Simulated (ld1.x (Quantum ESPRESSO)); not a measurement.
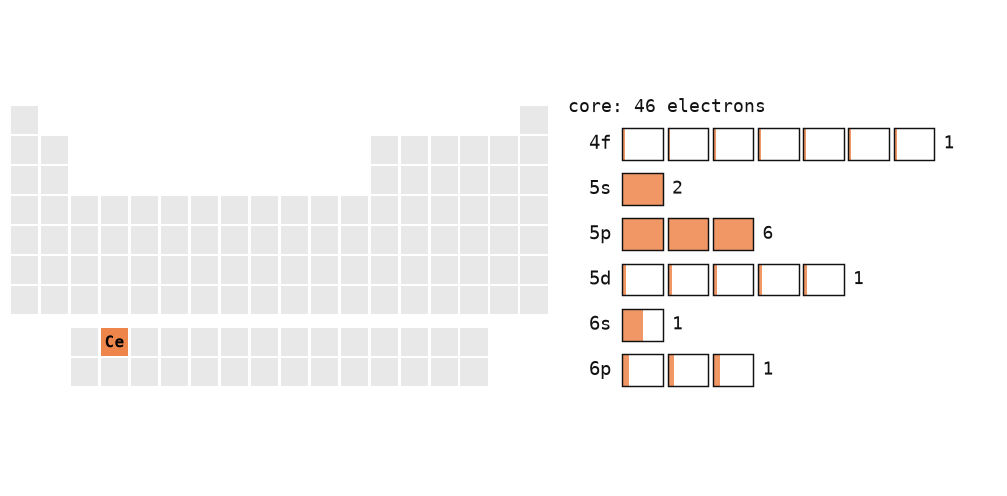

Left, the place of cerium in the periodic table; right, the valence shells of the reference configuration: a box for each of the 2l + 1 orbitals, shaded by the share of the shell that is filled, with the electron count at the right.

Pseudopotential generation for Ce

System: cerium (Ce, Z = 58), core [Kr] 4d10, reference valence 4f1 5s2 5p6 5d1 6s1 6p1, valence charge 12.
Method: ultrasoft potential, BP86, scalar-relativistic, made with ld1.x (Quantum ESPRESSO) 7.5.

## Input file
```
 &input
   title='Ce', zed=58., rel=1, dft='BP', iswitch=3,
   config='[Xe] 4f1 5d1 6s1 6p1',
   nld=4, rlderiv=3.30, eminld=-5.0, emaxld=5.0, deld=0.02
 /
 &inputp
   pseudotype=3, tm=.true., lloc=-1, rcloc=3.05,
   nlcc=.true., new_core_ps=.true., rcore=0.95,
   which_augfun='PSQ', rmatch_augfun_nc=.true.,
   file_pseudopw='Ce.UPF', file_wfcaegen='ae.wfc', file_wfcncgen='nc.wfc', file_beta='beta', file_chi='chi', file_wfcusgen='us.wfc'
 /
8
5S  1  0   2.00   0.00  2.85  3.05  0.0
6S  2  0   1.00   0.00  2.85  3.05  0.0
5P  2  1   6.00   0.00  2.50  2.70  0.0
6P  3  1   1.00   0.00  2.50  2.70  0.0
5D  3  2   1.00   0.00  2.20  2.75  0.0
5D  3  2   0.00   0.10  2.20  2.75  0.0
4F  4  3   1.00   0.00  0.80  1.00  0.0
4F  4  3   0.00  -0.05  0.80  1.00  0.0
 &test
   configts(1)='4f1 5s2 5p6 5d1 6s1 6p1'
 /
```

Run as:
```bash
ld1.x < Ce.in > Ce.out
```

## Log
```
     Program LD1 v.7.5
     --------------------------- All-electron run ----------------------------

     Ce
     scalar relativistic calculation

     atomic number is 58.00
     dft =BP   lsd =0 sic =0 latt =0  beta=0.20 tr2=1.0E-14
     Exchange-correlation= BP
                           (   1   1   1   1   0   0   0)
     mesh =1255 r(mesh) = 100.94310 a.u. xmin = -7.00 dx = 0.01250
     1 Ry =  13.60569312 eV, c = 137.03599908

     n l     nl                  e(Ry)          e(Ha)          e(eV)
     1 0     1S 1( 2.00)     -2960.4492     -1480.2246    -40278.9635
     2 0     2S 1( 2.00)      -474.0753      -237.0376     -6450.1224
     2 1     2P 1( 6.00)      -424.5867      -212.2934     -5776.7969
     3 0     3S 1( 2.00)      -102.1585       -51.0792     -1389.9367
     3 1     3P 1( 6.00)       -86.4207       -43.2103     -1175.8131
     4 0     4S 1( 2.00)       -20.7393       -10.3696      -282.1722
     4 1     4P 1( 6.00)       -15.6023        -7.8012      -212.2802
     3 2     3D 1(10.00)       -64.0647       -32.0323      -871.6440
     5 0     5S 1( 2.00)        -3.0742        -1.5371       -41.8267
     5 1     5P 1( 6.00)        -1.7950        -0.8975       -24.4219
     4 2     4D 1(10.00)        -8.2104        -4.1052      -111.7086
     4 3     4F 1( 1.00)        -0.4866        -0.2433        -6.6199
     5 2     5D 1( 1.00)        -0.2995        -0.1498        -4.0755
     6 0     6S 1( 1.00)        -0.3314        -0.1657        -4.5096
     6 1     6P 1( 1.00)        -0.1444        -0.0722        -1.9641

     final scf error:  4.1E-15 reached in  31 iterations

     Etot =  -17723.524366 Ry,   -8861.762183 Ha, -241140.833582 eV

     Ekin =   18786.080780 Ry,    9393.040390 Ha,  255597.650070 eV
     Encl =  -42924.653831 Ry,  -21462.326915 Ha, -584019.667431 eV
     Eh   =    6836.168130 Ry,    3418.084065 Ha,   93010.805713 eV
     Exc  =    -421.119445 Ry,    -210.559722 Ha,   -5729.621934 eV

     normalization and overlap integrals

     s(1S/1S) =  1.000000  <r> =   0.0246  <r2> =    0.0008  r(max) =   0.0158
     s(2S/2S) =  1.000000  <r> =   0.1052  <r2> =    0.0131  r(max) =   0.0887
     s(2P/2P) =  1.000000  <r> =   0.0924  <r2> =    0.0104  r(max) =   0.0717
     s(3S/3S) =  1.000000  <r> =   0.2786  <r2> =    0.0887  r(max) =   0.2534
     s(3P/3P) =  1.000000  <r> =   0.2767  <r2> =    0.0887  r(max) =   0.2502
     s(4S/4S) =  1.000000  <r> =   0.6372  <r2> =    0.4580  r(max) =   0.5928
     s(4P/4P) =  1.000000  <r> =   0.6748  <r2> =    0.5175  r(max) =   0.6154
     s(3D/3D) =  1.000000  <r> =   0.2536  <r2> =    0.0758  r(max) =   0.2049
     s(5S/5S) =  1.000000  <r> =   1.5160  <r2> =    2.5814  r(max) =   1.3697
     s(5P/5P) =  1.000000  <r> =   1.7568  <r2> =    3.4967  r(max) =   1.5520
     s(4D/4D) =  1.000000  <r> =   0.7443  <r2> =    0.6424  r(max) =   0.6551
     s(4F/4F) =  1.000000  <r> =   1.1007  <r2> =    1.6067  r(max) =   0.7061
     s(5D/5D) =  1.000000  <r> =   2.8586  <r2> =    9.8056  r(max) =   2.1480
     s(6S/6S) =  1.000000  <r> =   4.2517  <r2> =   20.4392  r(max) =   3.6769
     s(6P/6P) =  1.000000  <r> =   5.6601  <r2> =   36.4001  r(max) =   4.7806

     ------------------------ End of All-electron run ------------------------

     --------------------- Generating US pseudopotential ---------------------

      Generating local potential from pseudized AE potential:
      Matching radius rcloc =   3.0500

      Local pseudo, rcloc= 3.048 Estimated cut-off energy=     2.64 Ry

      Computing core charge for nlcc:

       r > 0.95 : true rho core
      Core charge pseudized with two Bessel functions
      Integrated core pseudo-charge :  26.17
      Wfc-us  5S rcutus= 3.048  Estimated cut-off energy=     6.31 Ry
      Wfc-us  6S rcutus= 3.048  Estimated cut-off energy=    12.86 Ry
      Wfc-us  5P rcutus= 2.690  Estimated cut-off energy=    11.79 Ry
      Wfc-us  6P rcutus= 2.690  Estimated cut-off energy=    21.63 Ry
      Wfc-us  5D rcutus= 2.758  Estimated cut-off energy=    14.98 Ry
      Wfc-us  5D rcutus= 2.758  Estimated cut-off energy=    16.33 Ry
      Wfc-us  4F rcutus= 0.990  Estimated cut-off energy=   158.16 Ry
      Wfc-us  4F rcutus= 0.990  Estimated cut-off energy=   159.70 Ry

     Q pseudized with Bessel functions
     Expected ecutrho=     929.4776 due to l1=  3   l2=  3

 %%%%%%%%%%%%%%%%%%%%%%%%%%%%%%%%%%%%%%%%%%%%%%%%%%%%%%%%%%%%%%%%%%%%%%%%%%%%%%
     Error in routine chargeps (1):
     negative rho
 %%%%%%%%%%%%%%%%%%%%%%%%%%%%%%%%%%%%%%%%%%%%%%%%%%%%%%%%%%%%%%%%%%%%%%%%%%%%%%

     stopping ...
```

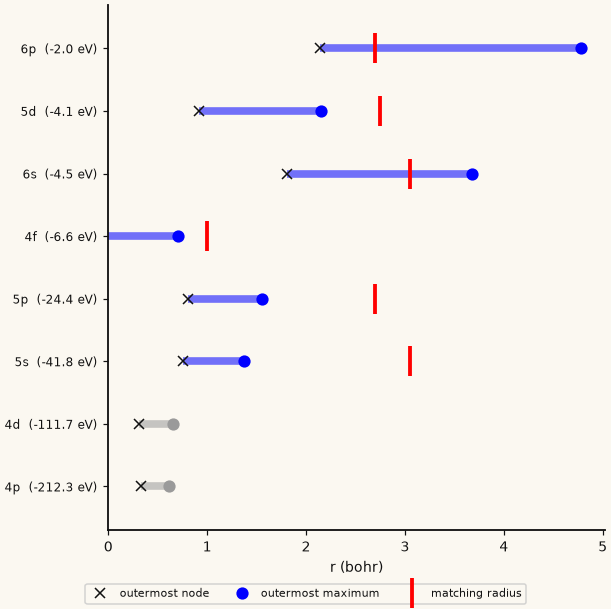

Outer shells of the all-electron reference atom: each bar runs from the outermost node (or the nucleus) to the outermost maximum of u(r); the tick is the radius chosen for the pseudo-wave. Shells without a tick have no pseudo-wave of their own. Levels, nodes and maxima are from ld1.x, scalar-relativistic.

- Radii against the shells: 5s: 3.05 bohr, outside the maximum; 5p: 2.70 bohr, outside the maximum; 4f: 1.00 bohr, outside the maximum; 6s: 3.05 bohr, between node and maximum; 5d: 2.75 bohr, outside the maximum; 6p: 2.70 bohr, between node and maximum.

## What the run reported

| quantity | value |
| --- | --- |
| outcome | ended with an error |
| hardware | 1 CPU thread, shared host |
| wall time | 1.2 s |

## What went wrong

The generator stopped with the message “chargeps: negative rho”. In words: the spherical valence density built from the smooth waves and the augmentation charge turned negative at some radius.
